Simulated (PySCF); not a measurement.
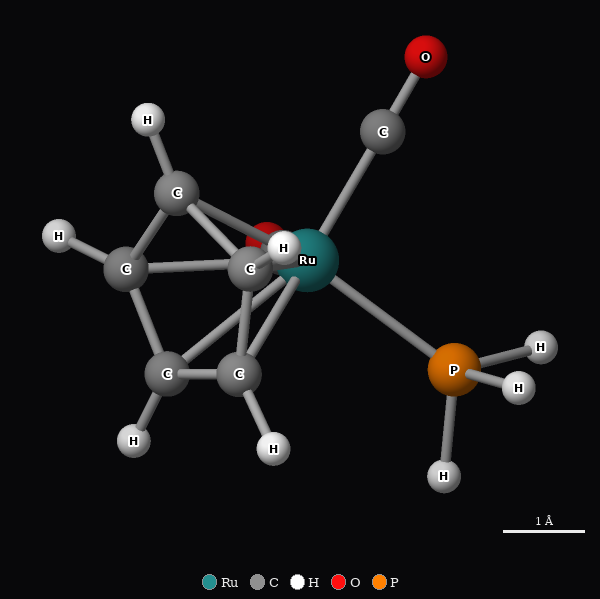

Fig. 1: The structure as given in the input (ball-and-stick view, seen at a tilt). Sticks mark near contacts.

# Geometry relaxation of C7H8O2PRu (charge +1) (part 1 of 2)

The run: geometry relaxation of C7H8O2PRu, charge +1. Method and program: PBE0-D3(BJ)/def2-SVP geometry optimisation, gas phase (PySCF 2.14.0).

It belongs to a series of runs on one base structure; here: one ligand: CO to PH3.

**Input**
```
{"job": {"xc": "PBE0", "basis": "def2-SVP", "d3": "d3bj", "grid": 1, "maxiter": 40, "shake": 0.03, "kind": "geom"}, "charge": 1, "multiplicity": 1}
Ru     0.217500     0.188440    -0.419250
C     -1.102790     0.421000     1.408910
C     -0.119730     1.414740     1.449190
C      1.295510     0.761010     1.478590
C      0.942260    -0.670860     1.414230
C     -0.467640    -0.825790     1.428970
H     -2.110910     0.610680     1.580470
H     -0.162660     2.498600     1.619350
H      2.149640     1.239900     1.725070
H      1.680670    -1.427860     1.660940
H     -0.992170    -1.798490     1.580740
C      1.752830     0.308480    -1.436680
O      2.645990     0.381920    -2.021250
C     -0.647700     1.648480    -1.452660
O     -1.071150     2.492960    -2.006670
P     -0.801200    -1.405700    -1.702830
H     -2.140510    -1.686340    -1.580810
H     -0.353590    -2.718070    -1.542990
H     -0.777090    -1.439640    -3.098730
```

The first line tells a small driver script what to run in PySCF; the rest is the geometry in Å.

Hardware: 1 CPU thread, shared host.

Command:
```bash
OMP_NUM_THREADS=1 python <driver script> task.json out
```

**What the program printed**
```
step   0  E = -857.06047920  max force = 0.174416
step   1  E = -857.11159569  max force = 0.034478
step   2  E = -857.11751414  max force = 0.010510
step   3  E = -857.11984161  max force = 0.011788
step   4  E = -857.12030859  max force = 0.007120
step   5  E = -857.12047643  max force = 0.001025
step   6  E = -857.12051603  max force = 0.001650
step   7  E = -857.12054921  max force = 0.002217
step   8  E = -857.12056142  max force = 0.001101
step   9  E = -857.12055323  max force = 0.001026
step  10  E = -857.12054246  max force = 0.002239
step  11  E = -857.12055054  max force = 0.001860
step  12  E = -857.12055724  max force = 0.001497
step  13  E = -857.12056357  max force = 0.001294
step  14  E = -857.12056711  max force = 0.000840
step  15  E = -857.12056931  max force = 0.000440
optimisation converged
```

**Trajectory as extended XYZ (Å, eV, eV/Å), 16 frames, from step=0 to step=15**
```
19
Properties=species:S:1:pos:R:3:forces:R:3 step=0 energy=-23321.80354
Ru    0.2175    0.1884   -0.4193   -2.5046   2.8312   0.2937
C    -1.1028    0.4210    1.4089    1.3399   0.0784   0.2239
C    -0.1197    1.4147    1.4492    4.9430   0.0169   0.4535
C     1.2955    0.7610    1.4786   -8.3873  -2.2849  -0.9635
C     0.9423   -0.6709    1.4142    1.6832   1.1249   1.3074
C    -0.4676   -0.8258    1.4290   -0.0796  -1.8589   0.4227
H    -2.1109    0.6107    1.5805   -2.1517   0.2150  -0.1392
H    -0.1627    2.4986    1.6194   -0.5695  -0.1950  -0.4492
H     2.1496    1.2399    1.7251    3.2995   1.6252   0.3894
H     1.6807   -1.4279    1.6609   -0.0399  -0.4262  -0.3819
H    -0.9922   -1.7985    1.5807    0.4021   0.6401  -0.4335
C     1.7528    0.3085   -1.4367   -7.8661  -1.1826   4.8405
O     2.6460    0.3819   -2.0213    8.9688   0.8582  -5.7233
C    -0.6477    1.6485   -1.4527    3.0033  -5.1303   2.8943
O    -1.0712    2.4930   -2.0067   -2.2627   4.1640  -2.5766
P    -0.8012   -1.4057   -1.7028    0.8751  -0.4774  -0.2113
H    -2.1405   -1.6863   -1.5808   -1.1073   0.0921   0.3551
H    -0.3536   -2.7181   -1.5430    0.2725  -0.4793   0.2165
H    -0.7771   -1.4396   -3.0987    0.1813   0.3885  -0.5184
19
Properties=species:S:1:pos:R:3:forces:R:3 step=1 energy=-23323.19449
Ru    0.1850    0.2071   -0.4036   -0.6911   1.1036  -0.2751
C    -1.0916    0.4329    1.4453   -0.5656   0.0357   0.1432
C    -0.0802    1.4290    1.4540    1.5185  -0.6547   0.2346
C     1.1794    0.7367    1.4614   -0.0251   0.3619   0.7094
C     0.9533   -0.6884    1.4604   -0.0627   0.6558   0.5596
C    -0.4627   -0.8427    1.4637    0.1148  -0.4501   0.2346
H    -2.1565    0.6327    1.5833    0.0081  -0.1537  -0.3412
H    -0.1272    2.5129    1.5661   -0.4085  -0.0244  -0.2502
H     2.1160    1.2570    1.6656    0.1979  -0.1603  -0.4242
H     1.7065   -1.4530    1.6582   -0.0915  -0.0238  -0.2941
H    -0.9723   -1.7999    1.5693   -0.1293  -0.0305  -0.2065
C     1.7728    0.3046   -1.4567   -1.7729  -0.3584   0.9926
O     2.7207    0.3876   -2.0514    1.5341   0.1715  -0.9104
C    -0.6450    1.5996   -1.4104    0.8795  -1.3090   0.4560
O    -1.1114    2.4635   -1.9612   -0.6456   1.0140  -0.5510
P    -0.7984   -1.4180   -1.7147    0.0278  -0.5829  -0.2767
H    -2.1886   -1.6647   -1.5561    0.0850   0.1383   0.0476
H    -0.3234   -2.7485   -1.5566    0.0030   0.1099   0.0545
H    -0.7391   -1.3549   -3.1321    0.0237   0.1573   0.0972
19
Properties=species:S:1:pos:R:3:forces:R:3 step=2 energy=-23323.35554
Ru    0.1736    0.2191   -0.3895   -0.2426   0.2631  -0.1252
C    -1.0993    0.4203    1.4495    0.0122  -0.0259   0.0890
C    -0.0524    1.4010    1.4687   -0.0782   0.4254   0.1791
C     1.1982    0.7491    1.4829    0.3454  -0.0131   0.5405
C     0.9490   -0.6605    1.4935    0.1253  -0.3810   0.3109
C    -0.4652   -0.8581    1.4789    0.2386   0.2006   0.1250
H    -2.1745    0.6137    1.5301    0.2093  -0.0291  -0.1896
H    -0.1359    2.4840    1.5414   -0.3185   0.0633  -0.1604
H     2.1615    1.2610    1.6183   -0.2067  -0.2665  -0.2691
H     1.7032   -1.4294    1.6512    0.0012  -0.0996  -0.2194
H    -0.9727   -1.8200    1.5406   -0.0161  -0.0512  -0.0923
C     1.7525    0.3035   -1.4457   -0.0665  -0.1504  -0.0174
O     2.7170    0.3896   -2.0420   -0.0874   0.0087   0.0750
C    -0.6444    1.5751   -1.4033    0.0004   0.1144  -0.2212
O    -1.1399    2.4397   -1.9511   -0.0429  -0.0002   0.0098
P    -0.7971   -1.4181   -1.7135    0.0468  -0.2212  -0.0916
H    -2.1892   -1.6394   -1.5353    0.1077   0.0529  -0.0139
H    -0.3123   -2.7439   -1.5658   -0.0181   0.0717   0.0047
H    -0.7349   -1.2932   -3.1244   -0.0098   0.0382   0.0662
19
Properties=species:S:1:pos:R:3:forces:R:3 step=3 energy=-23323.41887
Ru    0.1626    0.2323   -0.3758   -0.0775   0.0220  -0.0751
C    -1.0901    0.4190    1.4554    0.1165  -0.0549   0.1371
C    -0.0504    1.4121    1.4895   -0.0128  -0.0843   0.0449
C     1.2021    0.7419    1.5144    0.1865   0.1549   0.2022
C     0.9607   -0.6719    1.5125   -0.1645  -0.0015   0.0974
C    -0.4529   -0.8598    1.4929    0.0274   0.1173  -0.0109
H    -2.1647    0.6048    1.4891    0.0671  -0.0046  -0.0505
H    -0.1800    2.4942    1.5203   -0.0722  -0.0170  -0.0358
H     2.1776    1.2326    1.5947   -0.1341  -0.1109  -0.1087
H     1.7118   -1.4535    1.6157    0.0142  -0.0137  -0.1086
H    -0.9637   -1.8231    1.5200   -0.0101  -0.0060  -0.0243
C     1.7282    0.2989   -1.4355    0.6062   0.0314  -0.3828
O     2.6989    0.3816   -2.0328   -0.5853  -0.0737   0.3636
C    -0.6588    1.5804   -1.4062   -0.2777   0.4505  -0.2796
O    -1.1735    2.4401   -1.9535    0.2565  -0.4274   0.2317
P    -0.7854   -1.4174   -1.7092    0.0626   0.0784   0.0586
H    -2.1729   -1.6309   -1.5243    0.0119  -0.0269  -0.0319
H    -0.2885   -2.7352   -1.5704   -0.0022  -0.0056  -0.0136
H    -0.7237   -1.2528   -3.1123   -0.0123  -0.0279  -0.0137
19
Properties=species:S:1:pos:R:3:forces:R:3 step=4 energy=-23323.43158
Ru    0.1568    0.2395   -0.3701   -0.0353   0.0203  -0.0354
C    -1.0855    0.4159    1.4695    0.0037  -0.0230   0.0785
C    -0.0505    1.4113    1.5058   -0.0043  -0.0803   0.0029
C     1.2031    0.7424    1.5287    0.0243   0.0472   0.0404
C     0.9584   -0.6719    1.5146   -0.0082  -0.0205   0.0401
C    -0.4521   -0.8617    1.4965   -0.0252   0.0556  -0.0358
H    -2.1583    0.6008    1.4929   -0.0102   0.0125  -0.0122
H    -0.1981    2.4911    1.5266   -0.0034  -0.0046   0.0079
H     2.1799    1.2242    1.5852   -0.0165  -0.0189  -0.0355
H     1.7094   -1.4572    1.5885    0.0177   0.0099  -0.0541
H    -0.9640   -1.8250    1.5091    0.0017   0.0063   0.0024
C     1.7202    0.2999   -1.4340    0.3661   0.0341  -0.2072
O     2.6891    0.3741   -2.0307   -0.3417  -0.0514   0.2066
C    -0.6664    1.5867   -1.4061   -0.1409   0.2005  -0.1096
O    -1.1810    2.4392   -1.9597    0.1332  -0.2083   0.1030
P    -0.7770   -1.4105   -1.7100    0.0460   0.0803   0.0483
H    -2.1619   -1.6402   -1.5324   -0.0100  -0.0256  -0.0167
H    -0.2684   -2.7241   -1.5771    0.0046  -0.0116  -0.0097
H    -0.7166   -1.2410   -3.1127   -0.0017  -0.0225  -0.0139
19
Properties=species:S:1:pos:R:3:forces:R:3 step=5 energy=-23323.43615
Ru    0.1509    0.2470   -0.3656   -0.0301   0.0358   0.0161
C    -1.0882    0.4116    1.4836    0.0367  -0.0250   0.0146
C    -0.0540    1.4058    1.5211    0.0042   0.0082  -0.0085
C     1.2018    0.7408    1.5362   -0.0527  -0.0352  -0.0351
C     0.9582   -0.6744    1.5100    0.0015   0.0194   0.0028
C    -0.4524   -0.8634    1.4955   -0.0420  -0.0467  -0.0289
H    -2.1607    0.5972    1.5051   -0.0168   0.0049   0.0066
H    -0.2095    2.4844    1.5443    0.0273   0.0044   0.0221
H     2.1787    1.2193    1.5779    0.0364   0.0337   0.0076
H     1.7115   -1.4597    1.5589    0.0045   0.0118  -0.0111
H    -0.9637   -1.8268    1.4986    0.0004  -0.0050   0.0113
C     1.7152    0.3042   -1.4303    0.0107   0.0192   0.0133
O     2.6818    0.3674   -2.0257   -0.0027  -0.0183  -0.0016
C    -0.6749    1.5938   -1.4023    0.0217  -0.0376   0.0260
O    -1.1863    2.4398   -1.9633   -0.0202   0.0355  -0.0364
P    -0.7681   -1.4002   -1.7129    0.0160   0.0094   0.0090
H    -2.1506   -1.6530   -1.5445   -0.0063  -0.0076  -0.0012
H    -0.2450   -2.7092   -1.5858    0.0054  -0.0028  -0.0025
H    -0.7076   -1.2310   -3.1161    0.0061  -0.0039  -0.0043
19
Properties=species:S:1:pos:R:3:forces:R:3 step=6 energy=-23323.43723
Ru    0.1475    0.2512   -0.3640   -0.0394   0.0551   0.0228
C    -1.0887    0.4061    1.4901   -0.0227  -0.0062  -0.0044
C    -0.0565    1.4023    1.5298   -0.0054  -0.0032  -0.0112
C     1.1992    0.7388    1.5380   -0.0141  -0.0416  -0.0310
C     0.9567   -0.6765    1.5051    0.0203  -0.0069  -0.0084
C    -0.4538   -0.8692    1.4922    0.0017  -0.0045  -0.0174
H    -2.1614    0.5916    1.5144   -0.0107   0.0008   0.0066
H    -0.2119    2.4808    1.5605    0.0164  -0.0024   0.0163
H     2.1760    1.2188    1.5778    0.0211   0.0191   0.0139
H     1.7122   -1.4600    1.5443    0.0069   0.0040   0.0002
H    -0.9639   -1.8334    1.4917    0.0018   0.0033   0.0099
C     1.7128    0.3105   -1.4272   -0.0827   0.0051   0.0637
O     2.6792    0.3684   -2.0220    0.0848  -0.0035  -0.0524
C    -0.6800    1.5991   -1.3996    0.0432  -0.0713   0.0380
O    -1.1902    2.4433   -1.9639   -0.0381   0.0627  -0.0449
P    -0.7631   -1.3944   -1.7169    0.0073  -0.0171  -0.0041
H    -2.1441   -1.6596   -1.5524   -0.0002   0.0009   0.0019
H    -0.2311   -2.7006   -1.5933    0.0041   0.0022   0.0004
H    -0.7015   -1.2236   -3.1201    0.0058   0.0036  -0.0001
19
Properties=species:S:1:pos:R:3:forces:R:3 step=7 energy=-23323.43813
Ru    0.1418    0.2589   -0.3613   -0.0341   0.0497   0.0187
C    -1.0927    0.3949    1.4981   -0.0116   0.0042  -0.0176
C    -0.0621    1.3931    1.5431   -0.0057  -0.0020  -0.0044
C     1.1950    0.7327    1.5410    0.0247  -0.0100  -0.0148
C     0.9565   -0.6824    1.4959    0.0052  -0.0156  -0.0170
C    -0.4543   -0.8788    1.4853    0.0192   0.0040  -0.0014
H    -2.1661    0.5788    1.5271    0.0070  -0.0081   0.0065
H    -0.2168    2.4712    1.5879    0.0013  -0.0017   0.0049
H     2.1712    1.2164    1.5815   -0.0119  -0.0020   0.0159
H     1.7157   -1.4628    1.5216   -0.0004  -0.0056   0.0119
H    -0.9615   -1.8443    1.4793   -0.0023  -0.0004   0.0029
C     1.7091    0.3241   -1.4208   -0.1140  -0.0038   0.0672
O     2.6767    0.3763   -2.0139    0.1072   0.0099  -0.0610
C    -0.6891    1.6082   -1.3932    0.0315  -0.0436   0.0136
O    -1.1990    2.4507   -1.9608   -0.0263   0.0388  -0.0193
P    -0.7547   -1.3843   -1.7252    0.0010  -0.0361  -0.0127
H    -2.1330   -1.6671   -1.5653    0.0054   0.0079   0.0019
H    -0.2084   -2.6855   -1.6082    0.0009   0.0057   0.0020
H    -0.6912   -1.2067   -3.1276    0.0027   0.0086   0.0029
19
Properties=species:S:1:pos:R:3:forces:R:3 step=8 energy=-23323.43846
Ru    0.1361    0.2674   -0.3586   -0.0138   0.0197   0.0025
C    -1.0966    0.3791    1.5045   -0.0110   0.0146  -0.0181
C    -0.0692    1.3804    1.5579    0.0005  -0.0110   0.0061
C     1.1901    0.7239    1.5459    0.0396   0.0124   0.0032
C     0.9566   -0.6912    1.4858    0.0023  -0.0127  -0.0195
C    -0.4539   -0.8922    1.4757    0.0238   0.0099   0.0120
H    -2.1706    0.5591    1.5388    0.0106  -0.0105   0.0040
H    -0.2245    2.4575    1.6187   -0.0121  -0.0026  -0.0052
H     2.1644    1.2120    1.5916   -0.0260  -0.0171   0.0105
H     1.7194   -1.4684    1.4998   -0.0054  -0.0098   0.0157
H    -0.9576   -1.8596    1.4625   -0.0039   0.0002  -0.0051
C     1.7052    0.3440   -1.4136   -0.0566  -0.0049   0.0229
O     2.6751    0.3956   -2.0041    0.0482   0.0168  -0.0227
C    -0.6988    1.6194   -1.3841   -0.0030   0.0085  -0.0163
O    -1.2101    2.4617   -1.9518    0.0021  -0.0078   0.0159
P    -0.7446   -1.3725   -1.7370    0.0012  -0.0266  -0.0082
H    -2.1200   -1.6712   -1.5810    0.0055   0.0082  -0.0009
H    -0.1840   -2.6683   -1.6285   -0.0013   0.0049   0.0012
H    -0.6796   -1.1833   -3.1377   -0.0008   0.0077   0.0020
```

Timing: the PBE0-D3(BJ)/def2-SVP geometry optimisation behind this (19 atoms in its input) took 17 min on one thread of Arm Neoverse N1, with a peak memory of 1.4 GiB. The machine was shared with other jobs.
